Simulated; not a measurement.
**Geometry relaxation of C4H12Ge (charge −1) (part 1 of 2)**

C4H12Ge, charge −1, multiplicity 2, computed with wB97X-V/def2-SVP, UKS.

The geometry comes from this level: PBE0-D4/def2-TZVP. Figures and captions count atoms from 1; the log counts them from 0 in places.

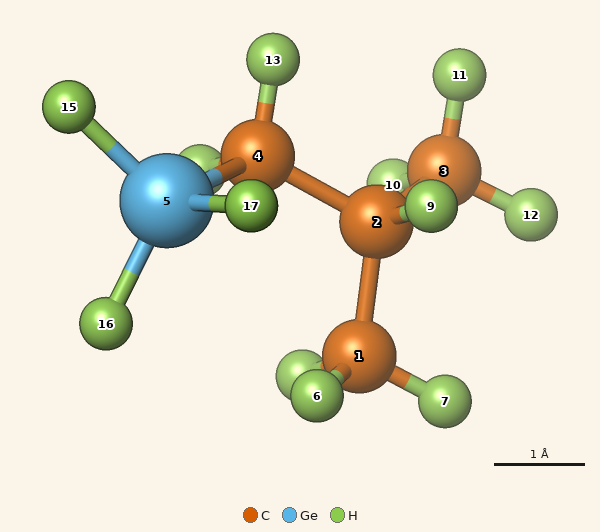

Figure 1. The input geometry (ball-and-stick view, seen at a tilt; atoms are numbered from 1 in the order of the input). Sticks mark near contacts.

The input
```yaml
crystal:
  periodic: [false, false, false]
  atoms:
    - symbol: C
      position_ang: [-1.065300, 0.017030, 1.152400]
    - symbol: C
      position_ang: [0.340480, -0.122320, 0.586260]
    - symbol: C
      position_ang: [1.025400, -1.359130, 1.152850]
    - symbol: C
      position_ang: [0.339950, -0.164700, -0.940670]
    - symbol: Ge
      position_ang: [-0.357840, 1.442150, -1.825170]
    - symbol: H
      position_ang: [-1.552680, 0.937300, 0.820530]
    - symbol: H
      position_ang: [-1.049160, 0.026690, 2.244940]
    - symbol: H
      position_ang: [-1.693240, -0.822160, 0.835830]
    - symbol: H
      position_ang: [0.919680, 0.755880, 0.900570]
    - symbol: H
      position_ang: [0.479460, -2.264940, 0.870230]
    - symbol: H
      position_ang: [2.047150, -1.455690, 0.777150]
    - symbol: H
      position_ang: [1.069230, -1.323890, 2.244770]
    - symbol: H
      position_ang: [1.359330, -0.310640, -1.311300]
    - symbol: H
      position_ang: [-0.243350, -1.023440, -1.291830]
    - symbol: H
      position_ang: [0.040890, 1.437230, -3.312590]
    - symbol: H
      position_ang: [-1.892890, 1.528870, -1.742710]
    - symbol: H
      position_ang: [0.232900, 2.701760, -1.161270]
basis:
  gaussian:
    orbitals: def2-SVP
total_charge: -1
magnetization:
  spin_polarized: true
  initial_magnetization: 1
hamiltonian:
  xc: {name: wB97X-V}
relax: {}
```

Launch command:
```bash
dft run input.yaml --threads 8 --pin off --max-ram 17400MiB --events-out events.jsonl --progress --plain --runs-dir runs
```

Log
```
The last accepted step is kept in runs//last_step.txt (removed where the run ends without a failure and the disk answers)
Functional definition: wB97X-V
  name "wB97X-V"
  parameter omega = 0.3/bohr
  parameter cx = 0.167
  parameter cx1 = 0.603
  parameter cx2 = 1.194
  parameter css0 = 0.556
  parameter css1 = -0.257
  parameter cos0 = 1.219
  parameter cos1 = -1.850
  parameter b = 6.0
  parameter c = 0.01
  exchange = spin_sum(e_x_unif_sr(omega)*poly(b97_u_x, 1 - cx, cx1, cx2)) + cx*exact_x_sr(omega) + exact_x_lr(omega)
  correlation = spin_sum(e_c_pw_same_spin*poly(b97_u_same, css0, css1))
      + integral(e_c_pw_opposite_spin*poly(b97_u_opposite, cos0, cos1)) + vv10(b, c)
1670 factors; integrals over basis functions are off by at most 3.5e-4 eV
518 factors; integrals over basis functions are off by at most 3.9e-7 eV
mean field evaluation 1: about -60840.6929 eV, gradient 2.0e1 eV
mean field evaluation 2: about -60841.8509 eV, gradient 1.4e1 eV
mean field evaluation 4: about -60842.5375 eV, gradient 8.1e-1 eV
mean field evaluation 8: about -60842.5744 eV, gradient 1.1e-1 eV
mean field evaluation 16: about -60842.5766 eV, gradient 9.1e-3 eV
mean field evaluation 32: about -60842.5766 eV, gradient 6.7e-5 eV
mean field -60842.57664964 eV, -2235.9234512946 hartree, gradient 2.3e-5 eV, S^2 0.752091; 6 other end points of the search recorded, 0 dependent functions left out
the calculation of the forces begins
reference -60842.57664910 eV, -2235.9234512747 hartree; 35, 34 occupied and 113, 114 virtual orbitals, 1670 factors
relax step   1: F+E_penalty+E_count = -60842.57664964 eV  Δ(F+E_penalty+E_count) = +0.000e0 eV  max|allowed force component| = 1.321e0 eV/Å  Δτ_max = 0.0000 Å  (104 SCF iters, accepted)
these checks for a lower state are left out or cut short: starts, cluster_reference, orbital_swaps, neighbouring_geometries, increment
1670 factors; integrals over basis functions are off by at most 3.9e-4 eV
518 factors; integrals over basis functions are off by at most 4.1e-7 eV
mean field -60842.91477024 eV, -2235.9358769974 hartree, gradient 2.2e-5 eV, S^2 0.752567; 0 other end points of the search recorded, 0 dependent functions left out
[... from here on the field's lines of each further geometry are left out, up to the last ...]
relax step   2: F+E_penalty+E_count = -60842.91477024 eV  Δ(F+E_penalty+E_count) = -3.381e-1 eV  max|allowed force component| = 1.178e0 eV/Å  Δτ_max = 0.1937 Å  (55 SCF iters, accepted)
relax step   3: F+E_penalty+E_count = -60843.21711693 eV  Δ(F+E_penalty+E_count) = -3.023e-1 eV  max|allowed force component| = 1.723e0 eV/Å  Δτ_max = 0.1950 Å  (44 SCF iters, accepted)
relax step   4: F+E_penalty+E_count = -60843.52221898 eV  Δ(F+E_penalty+E_count) = -3.051e-1 eV  max|allowed force component| = 1.027e0 eV/Å  Δτ_max = 0.2000 Å  (38 SCF iters, accepted)
relax step   5: F+E_penalty+E_count = -60843.61970514 eV  Δ(F+E_penalty+E_count) = -9.749e-2 eV  max|allowed force component| = 8.281e-1 eV/Å  Δτ_max = 0.1769 Å  (41 SCF iters, accepted)
relax step   6: F+E_penalty+E_count = -60843.74685544 eV  Δ(F+E_penalty+E_count) = -1.272e-1 eV  max|allowed force component| = 4.041e-1 eV/Å  Δτ_max = 0.1951 Å  (38 SCF iters, accepted)
relax step   7: F+E_penalty+E_count = -60843.84548105 eV  Δ(F+E_penalty+E_count) = -9.863e-2 eV  max|allowed force component| = 3.583e-1 eV/Å  Δτ_max = 0.2000 Å  (37 SCF iters, accepted)
relax step   8: F+E_penalty+E_count = -60843.94390794 eV  Δ(F+E_penalty+E_count) = -9.843e-2 eV  max|allowed force component| = 3.983e-1 eV/Å  Δτ_max = 0.1957 Å  (36 SCF iters, accepted)
relax step   9: F+E_penalty+E_count = -60843.96636593 eV  Δ(F+E_penalty+E_count) = -2.246e-2 eV  max|allowed force component| = 3.372e-1 eV/Å  Δτ_max = 0.1980 Å  (35 SCF iters, accepted)
relax step  10: F+E_penalty+E_count = -60843.99007659 eV  Δ(F+E_penalty+E_count) = -2.371e-2 eV  max|allowed force component| = 1.696e-1 eV/Å  Δτ_max = 0.2000 Å  (35 SCF iters, accepted)
relax step  11: F+E_penalty+E_count = -60844.00319748 eV  Δ(F+E_penalty+E_count) = -1.312e-2 eV  max|allowed force component| = 2.484e-1 eV/Å  Δτ_max = 0.2000 Å  (36 SCF iters, accepted)
relax step  12: F+E_penalty+E_count = -60844.00674310 eV  Δ(F+E_penalty+E_count) = -3.546e-3 eV  max|allowed force component| = 1.294e-1 eV/Å  Δτ_max = 0.0266 Å  (31 SCF iters, accepted)
relax step  13: F+E_penalty+E_count = -60844.01127150 eV  Δ(F+E_penalty+E_count) = -4.528e-3 eV  max|allowed force component| = 2.179e-1 eV/Å  Δτ_max = 0.1397 Å  (35 SCF iters, accepted)
relax step  14: F+E_penalty+E_count = -60844.01776679 eV  Δ(F+E_penalty+E_count) = -6.495e-3 eV  max|allowed force component| = 6.684e-2 eV/Å  Δτ_max = 0.1866 Å  (34 SCF iters, accepted)
relax step  15: F+E_penalty+E_count = -60844.01856929 eV  Δ(F+E_penalty+E_count) = -8.025e-4 eV  max|allowed force component| = 8.896e-2 eV/Å  Δτ_max = 0.1111 Å  (33 SCF iters, accepted)
relax step  16: F+E_penalty+E_count = -60844.02008760 eV  Δ(F+E_penalty+E_count) = -1.518e-3 eV  max|allowed force component| = 4.457e-2 eV/Å  Δτ_max = 0.0464 Å  (33 SCF iters, accepted)
relax step  17: F+E_penalty+E_count = -60844.02045362 eV  Δ(F+E_penalty+E_count) = -3.660e-4 eV  max|allowed force component| = 8.181e-2 eV/Å  Δτ_max = 0.0309 Å  (33 SCF iters, accepted)
relax step  18: F+E_penalty+E_count = -60844.02094255 eV  Δ(F+E_penalty+E_count) = -4.889e-4 eV  max|allowed force component| = 3.147e-2 eV/Å  Δτ_max = 0.0170 Å  (31 SCF iters, accepted)
relax step  19: F+E_penalty+E_count = -60844.02104803 eV  Δ(F+E_penalty+E_count) = -1.055e-4 eV  max|allowed force component| = 7.599e-3 eV/Å  Δτ_max = 0.0127 Å  (30 SCF iters, accepted)
the calculation of the forces begins
reference -60844.02107155 eV, -2235.9765328206 hartree; 35, 34 occupied and 113, 114 virtual orbitals, 1670 factors
relax step  20: F+E_penalty+E_count = -60844.02107327 eV  Δ(F+E_penalty+E_count) = -2.524e-5 eV  max|allowed force component| = 9.096e-3 eV/Å  Δτ_max = 0.0161 Å  (30 SCF iters, accepted)
1670 factors; integrals over basis functions are off by at most 4.5e-4 eV
518 factors; integrals over basis functions are off by at most 4.4e-7 eV
mean field evaluation 192: about -60844.0211 eV, gradient 5.2e-5 eV
```

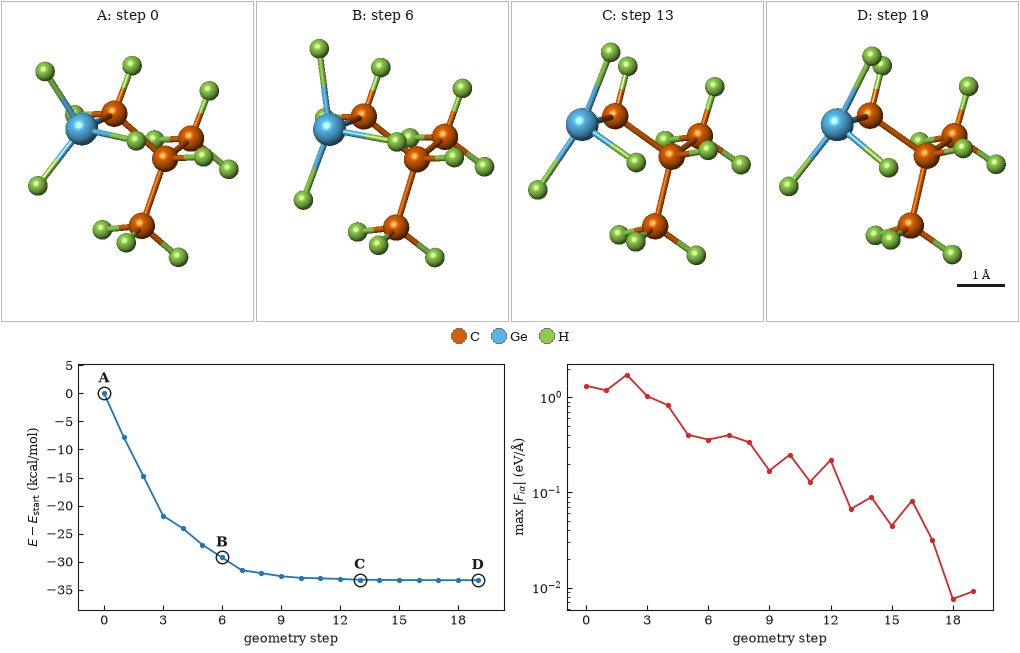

Figure 2. Frames of the relaxation (ball-and-stick view, seen at a tilt) above the curves, on which the letters mark them (the first geometry is step 0 here and step 1 in the log).

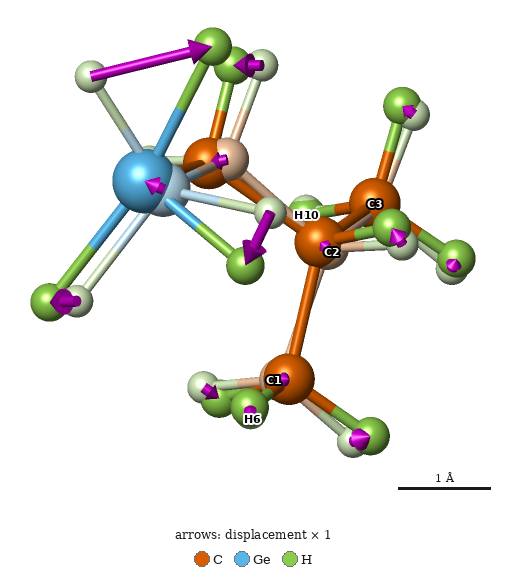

Figure 3. Start (faint) and end (solid) with the displacements as pink arrows, at true length (ball-and-stick view, seen at a tilt). The two geometries are laid on each other by the best rigid fit. The largest move after the best rigid fit is that of H15, 1.37 Å. Largest moves by element: H 1.37 Å, Ge 0.23 Å, C 0.21 Å. Distances before and after: Ge5–H15 1.540 → 1.726 Å, Ge5–H16 1.540 → 1.724 Å, C4–Ge5 1.962 → 2.033 Å, Ge5–H17 1.542 → 1.589 Å. Among the angles that change: H15–Ge5–H16 108.1° → 168.2°, C4–Ge5–H16 112.1° → 94.1°, C4–Ge5–H15 109.9° → 93.3°. After 19 geometry steps the energy has fallen by 33.3 kcal/mol. Largest force component: 1.3 eV/Å at the start, 0.0091 eV/Å at the end. (Atoms are counted from 1 in the order of the input.)

```
mean field -60844.02107327 eV, -2235.9765328838 hartree, gradient 2.2e-5 eV, S^2 0.758389; 1 other end points of the search recorded, 0 dependent functions left out
the calculation of the forces begins
reference -60844.02107155 eV, -2235.9765328206 hartree; 35, 34 occupied and 113, 114 virtual orbitals, 1670 factors
Total energy: -60844.02107155 eV, -2235.9765328206 hartree
Atom 0 at    -0.978441     0.143399     1.196931 Å, force    -0.000693     0.002398    -0.000450 eV/Å
Atom 1 at     0.346005    -0.121043     0.474189 Å, force     0.002176     0.009096    -0.000096 eV/Å
Atom 2 at     1.033379    -1.361510     1.065210 Å, force     0.002038    -0.002935    -0.002165 eV/Å
Atom 3 at     0.150793    -0.240186    -1.046480 Å, force    -0.005361    -0.002989     0.007566 eV/Å
Atom 4 at    -0.431373     1.435908    -2.037894 Å, force     0.007282     0.000086     0.004420 eV/Å
Atom 5 at    -1.477821     1.031422     0.777489 Å, force     0.000976    -0.000815     0.001415 eV/Å
Atom 6 at    -0.828417     0.292988     2.283264 Å, force    -0.001212    -0.000843    -0.001980 eV/Å
Atom 7 at    -1.666076    -0.713191     1.063867 Å, force     0.000226    -0.001508     0.001395 eV/Å
Atom 8 at     1.007710     0.748654     0.659801 Å, force    -0.001179    -0.001885     0.000577 eV/Å
Atom 9 at     0.416084    -2.263530     0.893282 Å, force     0.000626    -0.000355     0.001351 eV/Å
Atom 10 at     2.014584    -1.536735     0.589586 Å, force    -0.000621    -0.000199     0.000873 eV/Å
Atom 11 at     1.194695    -1.268397     2.156572 Å, force    -0.001069     0.000494    -0.002521 eV/Å
Atom 12 at     1.106081    -0.564326    -1.502167 Å, force    -0.000665     0.000757    -0.002045 eV/Å
Atom 13 at    -0.590578    -1.041978    -1.244936 Å, force    -0.000889    -0.000275    -0.002060 eV/Å
Atom 14 at     1.156821     1.754374    -2.635330 Å, force    -0.001280     0.002612    -0.003116 eV/Å
Atom 15 at    -2.112061     1.151170    -1.782140 Å, force     0.002971     0.001131    -0.000425 eV/Å
Atom 16 at    -0.341374     2.552981    -0.911253 Å, force    -0.003324    -0.004771    -0.002739 eV/Å
Dipole moment:     0.212497    -0.689394     0.873420 e Å
```

Trajectory as extended XYZ (Å, eV, eV/Å), 13 of the 20 frames kept, from step=1 to step=20
```
17
Properties=species:S:1:pos:R:3:forces:R:3 step=1 energy=-60842.57665
C    -1.0653    0.0170    1.1524    0.0830  -0.1766   0.0126
C     0.3405   -0.1223    0.5863   -0.2565  -0.4484  -0.2554
C     1.0254   -1.3591    1.1528   -0.1501   0.0276  -0.0538
C     0.3399   -0.1647   -0.9407   -0.2455  -0.0342   0.2585
Ge   -0.3578    1.4422   -1.8252   -0.3700   1.3213  -0.1455
H    -1.5527    0.9373    0.8205   -0.1712   0.4117  -0.2568
H    -1.0492    0.0267    2.2449    0.1002  -0.0203   0.7448
H    -1.6932   -0.8222    0.8358   -0.2519  -0.2419  -0.1496
H     0.9197    0.7559    0.9006    0.2579   0.4250   0.0916
H     0.4795   -2.2649    0.8702   -0.1379  -0.3078  -0.1011
H     2.0471   -1.4557    0.7772    0.4825   0.0067  -0.2579
H     1.0692   -1.3239    2.2448   -0.0129   0.0581   0.6716
H     1.3593   -0.3106   -1.3113    0.7760  -0.0502  -0.2675
H    -0.2434   -1.0234   -1.2918   -0.3240  -0.4596  -0.1807
H     0.0409    1.4372   -3.3126    0.4033  -0.4243  -0.3956
H    -1.8929    1.5289   -1.7427   -0.2631  -0.1899   0.1741
H     0.2329    2.7018   -1.1613    0.0803   0.1027   0.1107
17
Properties=species:S:1:pos:R:3:forces:R:3 step=3 energy=-60843.21712
C    -1.0974   -0.0194    1.2082   -0.0644   0.2204  -0.0125
C     0.2819   -0.1604    0.5416    0.3913   0.4921   0.3199
C     1.0332   -1.3606    1.1452    0.1955  -0.0250  -0.0419
C     0.2731   -0.1195   -1.0040    0.2986  -0.0856   0.4428
Ge   -0.3617    1.6148   -1.8625   -0.6208   0.2822  -1.7227
H    -1.5802    0.9280    0.8737    0.0909  -0.3175   0.1295
H    -1.0009   -0.0105    2.3302   -0.0931  -0.0557  -0.5806
H    -1.7727   -0.8482    0.9045    0.0925   0.0974   0.1297
H     0.8620    0.7486    0.8463   -0.1659  -0.2150  -0.0127
H     0.5309   -2.3173    0.8843    0.0967   0.1210   0.0694
H     2.0746   -1.4023    0.7437   -0.3421  -0.0617   0.2061
H     1.0776   -1.2829    2.2641    0.0318  -0.0917  -0.5020
H     1.3309   -0.2521   -1.3771   -0.5902  -0.0083   0.1855
H    -0.3233   -0.9815   -1.4029    0.1338   0.3777  -0.0292
H     0.3181    1.1651   -3.3249    0.5549  -0.3376  -0.1151
H    -1.9281    1.4702   -1.6418   -0.4014  -0.2185   0.7223
H     0.2822    2.8280   -1.1288    0.3919  -0.1741   0.8114
```

The run behind this (17 atoms in its input) took 2.7 min of wall time on 8 threads of Arm Neoverse V1. The host was shared with other jobs. The program was a development build.
